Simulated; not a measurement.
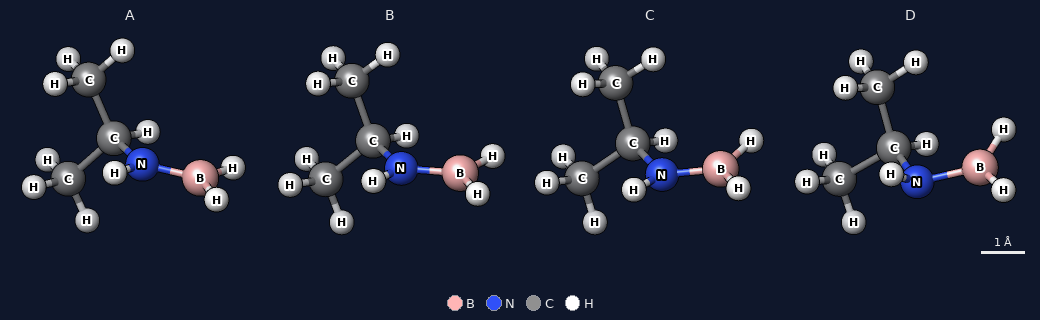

4 geometries from one relaxation of C$_{3}$H$_{10}$BN (coarse preliminary run), in shuffled order. Style: ball-and-stick. Shown at a tilt.

The start comes from a force field.

Theory: RKS PBE-D4/def2-SVP. Set-up: force threshold 0.03 eV/Å; at most 200 steps.

> Put them in the order of the run, from the start to the converged end.

D, C, B, A. They are steps 0, 2, 4, 9, at +113.1 kJ/mol, +22.4 kJ/mol, +1.89 kJ/mol relative to the last. The atom that moves furthest after the best rigid fit is an H atom (1.00 Å). Largest moves by element: H 1.00 Å, N 0.43 Å, C 0.27 Å, B 0.25 Å. Some distances before and after: B–N 1.523 → 1.395 Å, C–C 1.600 → 1.534 Å, C–H 1.173 → 1.111 Å, C–H 1.057 → 1.109 Å. Bond angles that change, for instance: B–N–C 112.1° → 128.0°, B–N–H 112.4° → 119.2°, C–N–H 106.7° → 112.7°. After 9 geometry steps the energy has fallen by 113.1 kJ/mol. The largest force component goes from 3.3 to 0.003 eV/Å. Cost: 12 s on 4 threads of Arm Neoverse V2 (shared host).
